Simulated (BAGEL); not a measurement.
# CH3AlF2 (SMILES [CH3][Al]([F])[F]): HF/6-31G(d) (density fitting with qzvpp-jkfit, spherical functions)

Aim: the vertical ionisation energy of CH3AlF2 at HF/6-31G* (density fitting with qzvpp-jkfit, spherical functions), from 2 runs. 

The results are computed with BAGEL 1.2.2.

1 further run of the same task is left out (set aside as unsound or not needed).

## 1. The structure to begin with

CH3AlF2: 7 atoms, total charge 0, spin state singlet. As SMILES, `[CH3][Al]([F])[F]`. The coordinates come from a PBE0-D4/def2-TZVP relaxation.

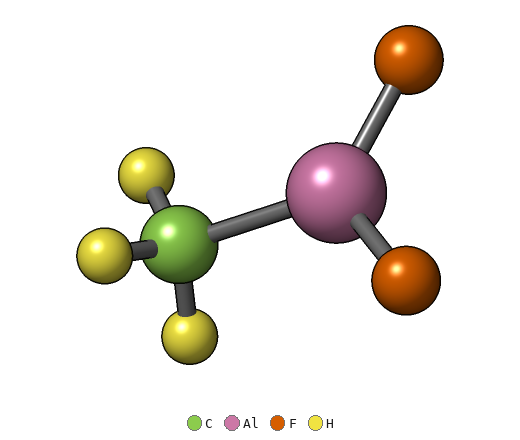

The structure, seen from a chosen angle (carbon green, aluminium pink, fluorine orange, hydrogen yellow).

## 2. A single-point energy at HF/6-31G(d) (density fitting with qzvpp-jkfit, spherical functions)

Contents of input.json:

```json
{ "bagel" : [

{
  "title" : "molecule",
  "basis" : "6-31gs.json",
  "df_basis" : "qzvpp-jkfit",
  "angstrom" : true,
  "geometry" : [
    { "atom" : "C", "xyz" : [   -0.253600,    0.825900,   -0.238700 ] },
    { "atom" : "Al", "xyz" : [    0.293100,   -0.956200,    0.245500 ] },
    { "atom" : "F", "xyz" : [    1.513200,   -1.219500,    1.315500 ] },
    { "atom" : "F", "xyz" : [   -0.423400,   -2.297600,   -0.378600 ] },
    { "atom" : "H", "xyz" : [   -1.075800,    0.816000,   -0.956100 ] },
    { "atom" : "H", "xyz" : [   -0.573400,    1.384500,    0.645100 ] },
    { "atom" : "H", "xyz" : [    0.581100,    1.378900,   -0.678200 ] }
  ]
},
{ "title" : "hf" },
{ "title" : "print", "file" : "orbitals.molden", "orbitals" : true }

]}
```

The basis set 6-31G* is read from a file made from the Basis Set Exchange's data (not shown).

Run with:

```sh
$ BAGEL_NUM_THREADS=1 BAGEL input.json > input.out
```

The log of the run:

```text
* using 1 threads per process

  ===============================================================
  ===============================================================

  *** Geometry ***

  { "atom" : "C", "xyz" : [     -0.479235,      1.560725,     -0.451078 ] },
  { "atom" : "Al", "xyz" : [      0.553879,     -1.806956,      0.463928 ] },
  { "atom" : "F", "xyz" : [      2.859534,     -2.304521,      2.485935 ] },
  { "atom" : "F", "xyz" : [     -0.800110,     -4.341835,     -0.715450 ] },
  { "atom" : "H", "xyz" : [     -2.032967,      1.542017,     -1.806767 ] },
  { "atom" : "H", "xyz" : [     -1.083569,      2.616326,      1.219062 ] },
  { "atom" : "H", "xyz" : [      1.098120,      2.605743,     -1.281612 ] },

  Number of auxiliary basis functions:      411

  Since a DF basis is specified, we compute 2- and 3-index integrals:
    o Being stored without compression. Storage requirement is 0.014 GB

  Number of basis functions:       66
  Number of electrons      :       40

    * METHOD: MOLECULE                             0.25

  *** RHF ***

  === Nuclear Repulsion ===
   156.1292904402

      * DIIS with orbital gradients will be used.

  === RHF iteration (6-31gs.json) ===
      0       -480.29205371          0.02737273           0.05
      1       -480.46341325          0.01727370           0.05
      2       -480.55511690          0.00137102           0.05
      3       -480.55605501          0.00045216           0.05
      4       -480.55614735          0.00008601           0.05
      5       -480.55615412          0.00001821           0.05
      6       -480.55615443          0.00000419           0.05
      7       -480.55615445          0.00000111           0.05
      8       -480.55615445          0.00000026           0.05
      9       -480.55615445          0.00000010           0.05
     10       -480.55615445          0.00000003           0.05
     11       -480.55615445          0.00000001           0.05
    * SCF iteration converged.

    * Permanent dipole moment:
           (    0.246395,    -0.800798,     0.218338) a.u.

    * METHOD: HF                                   0.77

    * METHOD: PRINT                                0.02

  ===============================================================
```

It took 1.2 s on 1 thread of Arm Neoverse N1, shared host; peak memory 0.084 GiB.

## 3. The doublet cation, same level

Contents of calc.json:

```json
{ "bagel" : [

{
  "title" : "molecule",
  "basis" : "6-31gs.json",
  "df_basis" : "qzvpp-jkfit",
  "angstrom" : "true",
  "geometry" : [
    { "atom" : "C", "xyz" : [      -0.253600,       0.825900,      -0.238700 ] },
    { "atom" : "Al", "xyz" : [       0.293100,      -0.956200,       0.245500 ] },
    { "atom" : "F", "xyz" : [       1.513200,      -1.219500,       1.315500 ] },
    { "atom" : "F", "xyz" : [      -0.423400,      -2.297600,      -0.378600 ] },
    { "atom" : "H", "xyz" : [      -1.075800,       0.816000,      -0.956100 ] },
    { "atom" : "H", "xyz" : [      -0.573400,       1.384500,       0.645100 ] },
    { "atom" : "H", "xyz" : [       0.581100,       1.378900,      -0.678200 ] }
  ]
},

{
  "title" : "uhf",
  "charge" : 1,
  "nopen" : 1
},

{
  "title" : "print",
  "file" : "orbitals.molden",
  "orbitals" : "true"
}

]}
```

The basis set 6-31G* is read from a file made from the Basis Set Exchange's data (not shown).

Run with:

```sh
$ BAGEL_NUM_THREADS=1 BAGEL calc.json > calc.out
```

The log of the run:

```text
* using 1 threads per process

  ===============================================================
  ===============================================================

  *** Geometry ***

  { "atom" : "C", "xyz" : [     -0.479235,      1.560725,     -0.451078 ] },
  { "atom" : "Al", "xyz" : [      0.553879,     -1.806956,      0.463928 ] },
  { "atom" : "F", "xyz" : [      2.859534,     -2.304521,      2.485935 ] },
  { "atom" : "F", "xyz" : [     -0.800110,     -4.341835,     -0.715450 ] },
  { "atom" : "H", "xyz" : [     -2.032967,      1.542017,     -1.806767 ] },
  { "atom" : "H", "xyz" : [     -1.083569,      2.616326,      1.219062 ] },
  { "atom" : "H", "xyz" : [      1.098120,      2.605743,     -1.281612 ] },

  Number of auxiliary basis functions:      411

  Since a DF basis is specified, we compute 2- and 3-index integrals:
    o Being stored without compression. Storage requirement is 0.014 GB

  Number of basis functions:       66
  Number of electrons      :       40

    * METHOD: MOLECULE                             0.25

  *** Open-shell HF ***

  === Nuclear Repulsion ===
   156.1292904402

      * DIIS with orbital gradients will be used.

  === UHF iteration (6-31gs.json) ===
      0       -479.87476382          0.05458603           0.10
      1       -480.03395386          0.03903669           0.10
      2       -480.10120639          0.02546909           0.10
      3       -480.15175344          0.00122199           0.10
      4       -480.15223459          0.00039414           0.10
      5       -480.15229247          0.00014617           0.10
      6       -480.15230735          0.00004903           0.10
      7       -480.15231065          0.00001445           0.10
      8       -480.15231124          0.00000496           0.10
      9       -480.15231138          0.00000186           0.10
     10       -480.15231140          0.00000110           0.10
     11       -480.15231140          0.00000068           0.10
     12       -480.15231141          0.00000038           0.10
     13       -480.15231141          0.00000019           0.10
     14       -480.15231141          0.00000010           0.10
     15       -480.15231141          0.00000006           0.10
     16       -480.15231141          0.00000003           0.10
     17       -480.15231141          0.00000002           0.10
     18       -480.15231141          0.00000001           0.10
    * SCF iteration converged.

    * S^2 (UHF) is 0.7556

    * Permanent dipole moment:
           (    0.942377,    -3.057220,     0.834794) a.u.

    * METHOD: UHF                                  2.03

    * METHOD: PRINT                                0.02

  ===============================================================
```

It took 2.5 s on 1 thread of Arm Neoverse N1, shared host; peak memory 0.084 GiB.

## 4. What came out

Level: HF/6-31G* (density fitting with qzvpp-jkfit, spherical functions).

```
                                          quantity          value
                     singlet CH3AlF2: total energy  -480.55615 Eh
                    singlet CH3AlF2: dipole moment         2.20 D
                      singlet CH3AlF2: HOMO energy      -12.49 eV
                      singlet CH3AlF2: LUMO energy        2.51 eV
                    singlet CH3AlF2: HOMO–LUMO gap       15.01 eV
                      doublet cation: total energy  -480.15231 Eh
                              doublet cation: ⟨S²⟩          0.756
vertical ionisation energy (to the doublet cation)      10.989 eV
```

**Reading.** The vertical ionisation energy comes to 10.99 eV (1060 kJ/mol). −ε(HOMO) before ionisation, 12.49 eV, is 1.50 eV above this ionisation energy.
